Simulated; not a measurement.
Single-point calculation, with input and output: CrGe

CrGe (2 atoms in the cell), computed with DFT PBE, scalar-relativistic, plane waves, PAW, spin-polarised.

The structure was made by a generator, so it may or may not be a known phase. Figures and captions count atoms from 1; the log counts them from 0 in places.

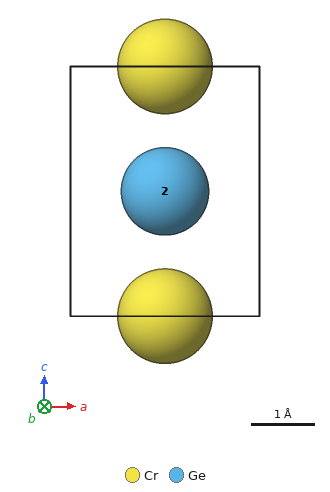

The structure (spheres-only view of the cell of the calculation, along the b axis; atoms are numbered from 1 in the order of the input).

**The input**
```yaml
crystal:
  lattice:
    - [3.02064711, 0.0, 0.0]
    - [0.0, 3.02064711, 0.0]
    - [0.0, 0.0, 3.99169248]
  atoms:
    - { symbol: Cr, position: [0.5, 0.5, 0.0], spin: 3.0 }
    - { symbol: Ge, position: [0.5, 0.5, 0.5] }
basis:
  ecutwfc: 420
kpoints:
  mp_grid: { grid: [6, 6, 4] }
hamiltonian:
  xc: pbe
scf:
  occupations: { method: gaussian, width: 0.1 }
  lower_state_search: "off"
output:
  forces: true
  stress: true
  eigenvalues: true
  populations: true
magnetization:
  spin_polarized: true
```

Run on 1 thread of Intel Xeon (Granite Rapids), 192 GiB of memory available, shared host.

Run as:
```bash
dft run input.yaml --threads 1 --pin off --max-ram 2560MiB --backend cpu --events-out ev --progress --plain --runs-dir out
```

**Log**
```
Engine: dft, x86_64-unknown-linux-gnu
Pseudopotentials: kind: paw
Pseudopotential: Cr, paw, valence charge 14, recommended cutoff 420 eV (normal), Cr.paw
Pseudopotential: Ge, paw, valence charge 14, recommended cutoff 420 eV (normal), Ge.paw
Functional definition: PBE
  parameter kappa = 0.804
  parameter beta = 0.06672455060314922
  exchange = pbe_x(kappa = kappa, mu = beta*pi^2/3)
  correlation = pbe_c(beta = beta)
Crystal: 2 atoms, lattice volume = 36.421 Å³
Basis set: ecut = 420 eV, 693 PW (Γ), exchange–correlation on 48×48×54 points (8 copies of the dense FFT grid, shifted against one another)
Bands: 20, of which v1, the nominal top of the filled ones, is band 14 counted from 1 (13 counted from 0)
Symmetry: 16 space group operations
Space group: P4/mmm (ITA 123), of the structure as read, at distance tolerance 3.3e-5 Å
Magnetic group: BNS 123.339 (UNI 999), of the structure as read, at distance tolerance 3.3e-5 Å
k-points: 30 of 144
Non-local potential: Cr, projectors of the file, l = 0: 3, l = 1: 2, l = 2: 3, l = 3: 1
Non-local potential: Ge, projectors of the file, l = 0: 2, l = 1: 2, l = 2: 3, l = 3: 1
PAW form: soft (Blöchl's): semilocal exchange-correlation on the pseudo side does not see the compensation charge
PAW one-centre angular grid: Cr, 590 points (default); XC on 64 Gauss nodes
PAW one-centre angular grid: Ge, 590 points (default); XC on 64 Gauss nodes
Initial density: superposition of atomic densities (chi_scale 0.1, normalization cell)
Starting moments: Σ|m| = 3 μB on 1 of 2 sites
Initial wavefunctions: pseudopotential atomic-orbital guess
Functional: x = pbe(κ = 0.804, μ = 0.2195149727645171), c = pbe(β = 0.06672455060314922)
SCF iter   1: F=—  HF=-7668.929045 eV  |F-HF|=—  |Δ(HF+E_count)|=         —  Δρ=1.11e-1 (↑1.11e-1 ↓4.01e-2)  dr2=7.46e0  dr2_m=7.36e-1  M=1.980 μB ∫|m|=2.126 μB  β_m=0.30  ethr=3.10e-3  ⟨swp⟩=5.2  Hψ=4831  notcnv=0
preconditioner: auto → Kerker (q_TF=auto, 2.611 Å⁻¹)  [metal: Δε(μ)=0.016 eV  Ē_g=18.652 eV  σ=0.100 eV  W_gap=0.09  n_scr=14 (ndim 8)  ℏωp=27.5 eV  f_vac=0.000  D(μ)=2.75/eV (n_scr^D=28)]
spin=Collinear: Kerker preconditioning applied to the charge; magnetization (m = ρ↑ − ρ↓) channel mixes plain (no charge-response kernel on spin).
SCF iter   2: F=—  HF=-7667.986046 eV  |F-HF|=—  |Δ(HF+E_count)|=   9.43e-1  Δρ=2.57e-2 (↑1.70e-2 ↓2.57e-2)  dr2=3.45e-1  dr2_m=4.28e-2  M=2.757 μB ∫|m|=2.899 μB  β_m=0.30  ethr=3.10e-3  ⟨swp⟩=2.1  Hψ=2763  notcnv=0  defer=61
Mixer restart at iter 2: flushing history
spin-set hold released at iteration 2 (the charge has settled, or the pull on large starting moments outlasts its swing): the magnetisation degrees of freedom join the quasi-Newton model from the next iteration; the mixer history was flushed
SCF iter   3: F=—  HF=-7667.957204 eV  |F-HF|=—  |Δ(HF+E_count)|=   2.88e-2  Δρ=1.86e-2 (↑1.29e-2 ↓1.86e-2)  dr2=1.99e-1  dr2_m=2.43e-2  M=2.778 μB ∫|m|=2.927 μB  β_m=0.63  ethr=1.23e-3  ⟨swp⟩=2.0  Hψ=1634  notcnv=0  defer=57
SCF iter   4: F=—  HF=-7667.974232 eV  |F-HF|=—  |Δ(HF+E_count)|=   1.70e-2  Δρ=2.24e-2 (↑2.24e-2 ↓4.54e-3)  dr2=1.88e-1  dr2_m=4.45e-2  M=2.960 μB ∫|m|=3.135 μB  β_m=0.52  ethr=7.11e-4  ⟨swp⟩=2.1  Hψ=1735  notcnv=0  defer=57
SCF iter   5: F=—  HF=-7667.958011 eV  |F-HF|=—  |Δ(HF+E_count)|=   1.62e-2  Δρ=8.45e-3 (↑8.45e-3 ↓4.27e-3)  dr2=1.27e-2  dr2_m=1.18e-2  M=2.952 μB ∫|m|=3.126 μB  β_m=0.76  ethr=6.71e-4  ⟨swp⟩=2.0  Hψ=1753  notcnv=0  defer=59
SCF iter   6: F=—  HF=-7667.962893 eV  |F-HF|=—  |Δ(HF+E_count)|=   4.88e-3  Δρ=2.26e-3 (↑2.26e-3 ↓1.81e-3)  dr2=4.99e-4  dr2_m=1.24e-3  M=3.043 μB ∫|m|=3.218 μB  β_m=0.88  ethr=4.54e-5  ⟨swp⟩=1.8  Hψ=1612  notcnv=0  defer=57
SCF iter   7: F=—  HF=-7667.963842 eV  |F-HF|=—  |Δ(HF+E_count)|=   9.49e-4  Δρ=6.16e-4 (↑6.07e-4 ↓6.16e-4)  dr2=3.66e-4  dr2_m=1.13e-5  M=3.082 μB ∫|m|=3.258 μB  β_m=0.79  ethr=1.78e-6  ⟨swp⟩=2.0  Hψ=2014  notcnv=0  defer=57
SCF iter   8: F=—  HF=-7667.963654 eV  |F-HF|=—  |Δ(HF+E_count)|=   1.88e-4  Δρ=2.02e-4 (↑1.53e-4 ↓2.02e-4)  dr2=2.97e-5  dr2_m=3.23e-6  M=3.090 μB ∫|m|=3.266 μB  β_m=0.75  ethr=1.31e-6  ⟨swp⟩=2.0  Hψ=1721  notcnv=0  defer=57
SCF iter   9: F=—  HF=-7667.963541 eV  |F-HF|=—  |Δ(HF+E_count)|=   1.14e-4  Δρ=1.63e-4 (↑1.63e-4 ↓7.06e-5)  dr2=9.92e-6  dr2_m=2.51e-6  M=3.092 μB ∫|m|=3.268 μB  β_m=0.88  ethr=1.06e-7  ⟨swp⟩=2.0  Hψ=1715  notcnv=0  defer=57
SCF iter  10: F=—  HF=-7667.963543 eV  |F-HF|=—  |Δ(HF+E_count)|=   2.72e-6  Δρ=2.46e-5 (↑1.05e-5 ↓2.46e-5)  dr2=5.19e-7  dr2_m=4.34e-8  M=3.093 μB ∫|m|=3.269 μB  β_m=0.94  ethr=3.54e-8  ⟨swp⟩=2.0  Hψ=1374  notcnv=0  defer=57
SCF iter  11: F=—  HF=-7667.963544 eV  |F-HF|=—  |Δ(HF+E_count)|=   2.33e-7  Δρ=1.78e-5 (↑1.78e-5 ↓7.51e-6)  dr2=2.80e-7  dr2_m=1.77e-8  M=3.093 μB ∫|m|=3.269 μB  β_m=0.97  ethr=3.57e-10  ⟨swp⟩=7.4  Hψ=4858  notcnv=0
SCF iter  12: F=-7667.963544 eV  HF=-7667.963544 eV  |F-HF|=8.02e-10  |Δ(HF+E_count)|=   2.35e-8  Δρ=1.61e-6 (↑1.51e-6 ↓1.61e-6)  dr2=4.30e-9  dr2_m=2.59e-10  M=3.093 μB ∫|m|=3.269 μB  ethr=3.57e-10  ⟨swp⟩=2.9  Hψ=3657  notcnv=0
SCF 1 converged in 12 iterations: F = -7667.963544 eV  dr2 = 4.30e-9
  greatest PAW one-centre occupation: 1.000 electrons in one spin orbital (limit 2), on the Cr atom at site 0 (counted from 0), in its partial waves of l = 0
```

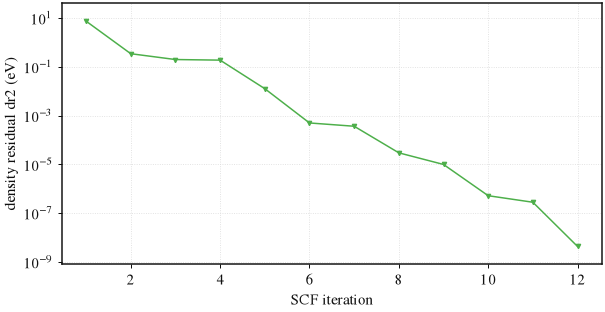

Convergence of the self-consistent field: density residual dr2 against the SCF iteration. The residual falls at every step.

```
SCF converged after 12 iterations
Magnetization: 3.0933 μB (15.5466 up, 12.4534 down)
Absolute magnetization: 3.2721 μB (∫|ρ↑−ρ↓|, with the PAW one-centre terms)
Spin contamination: 0.0711 ħ² per cell (⟨S²⟩ above its minimum at these occupations)
Per-site moments (μB) at R_I (Å): [(2.255705339088791, 0.823286574), (0.004990709355002429, 0.823286574)]
Free energy (F): -7667.963544 eV
Harris-Foulkes:  -7667.963544 eV  (|F-HF|=8.02e-10)
Internal energy: -7667.953451 eV  (E = F + TS)
E sigma→0 (E₀):  -7667.958498 eV
Entropy (-TS):   -0.010092 eV (-5.046 meV/atom)
Fermi energy:    10.897105 eV
--- Per-component energies (eV) ---
  E_band       = -363.490137
  E_kinetic    = 461.529188
  E_local      = -4146.944503  (includes V_loc(G=0)·N_el)
  E_nonlocal   = 504.532341
  E_hartree    = 1808.405584
  E_xc         = -216.154835
  E_vxc        = -243.711507  (∫ρ·V_xc dr)
  E_paw        = -3217.689719  (= ΣΔE_a)
  E_vpaw       = -555.707689  (= ΣTr[D̂ρ^β])
  E_aug_tail   = 0.000695  (compensation charges beyond the density's cutoff)
  E_ewald      = -2861.632201
  E_smearing   = -0.010092  (= −TS)
  E_closure    = 0.000000  (closes the sum)
  Σ components = -7667.963544   (vs F -7667.963544, Δ=0.00e0)
--- Forces (eV/Å), atoms counted from 1 ---
  atom   1  Cr     0.00000000     0.00000000     0.00000000
  atom   2  Ge     0.00000000     0.00000000     0.00000000
  max |Σ_I F_I| component: 8.84e-29 eV/Å
--- Stress (GPa, compression-positive) ---
       -7.013143       0.000000       0.000000
        0.000000      -7.013143       0.000000
        0.000000       0.000000     135.921233
  P = ⅓ Tr σ = 40.6316 GPa (406.316 kbar)
--- Band table (eV; the first three rows and the last of 60) ---
  k-point 0 ↑: bands = ["-61.1897", "-32.7146", "-32.5698", "-32.5698", "-13.5771", "-13.3879", "-13.3879", "-13.3514", "-13.2614", "-0.2139", "8.0688", "9.0561", "10.0550", "10.1798", "10.1798", "10.9668", "15.2777", "15.5035", "15.5035", "20.7705"]
  k-point 1 ↑: bands = ["-61.1884", "-32.7438", "-32.5708", "-32.5708", "-13.4884", "-13.3759", "-13.3759", "-13.3511", "-13.2613", "0.3591", "7.1957", "8.4117", "9.0916", "9.7512", "9.7512", "10.9676", "16.6423", "16.6423", "18.7176", "20.4931"]
  k-point 2 ↑: bands = ["-61.1870", "-32.7729", "-32.5718", "-32.5718", "-13.4000", "-13.3638", "-13.3638", "-13.3507", "-13.2611", "1.2364", "5.3135", "8.2504", "9.1278", "9.4019", "9.4019", "10.9684", "18.1320", "18.1320", "20.2216", "21.4533"]
  k-point 29 ↓: bands = ["-58.4220", "-30.5029", "-29.7178", "-29.7178", "-13.3661", "-13.3661", "-13.3325", "-13.3191", "-13.2316", "6.2575", "7.9631", "7.9631", "8.7423", "11.1615", "14.2715", "15.2018", "15.2018", "15.3312", "15.3312", "15.5089"]
--- Löwdin populations: 2 sites ---
  site symbol       q [e]    m [muB]
     0     Cr     13.7939     3.1507
     1     Ge     14.1026    -0.0946
  spilling = 0.003696 (of n_electrons = 28.000000)
```

**File populations.tsv**
```
# site	symbol	l	j	q_up	q_dn
# orbitals = lowdin
# n_electrons = 28.000000
# spilling = 0.003696
0	Cr	0_3S	-	0.987814	0.988342
0	Cr	0_4S	-	0.323561	0.277522
0	Cr	1_3P	-	2.983815	2.980551
0	Cr	2_3D	-	4.177097	1.075216
1	Ge	0_4S	-	0.777027	0.759832
1	Ge	1_4P	-	1.229323	1.344034
1	Ge	2_3D	-	4.997662	4.994709
```

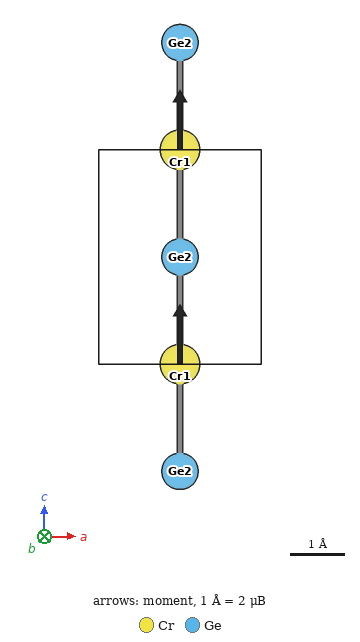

Magnetic moments of the sites as black arrows (ball-and-stick view of the cell of the calculation, along the b axis; bonded neighbours outside the cell are drawn too; atoms are numbered from 1 in the order of the input); small moments hardly show. The run is collinear, so the axis drawn is arbitrary. Site moments: Cr1 (2.26 μB). They are counted near the atoms and needn't add up to the moment of the cell.

**Key numbers**

| quantity | value |
| --- | --- |
| outcome | converged |
| space group (tolerance 0.01 Å) | P4/mmm (123) |
| electrons treated | 28 |
| free energy | −7667.9635 eV |
| Fermi energy | 10.897 eV |
| gap on the k-point mesh | none (metallic) |
| net moment of the cell | 3.09 μB |
| integrated absolute moment | 3.27 μB |
| pressure | 40.63 GPa |
| largest force (length of the vector) | under 0.001 eV/Å |
| wall time | 2.4 s |
| peak memory | 0.36 GiB |
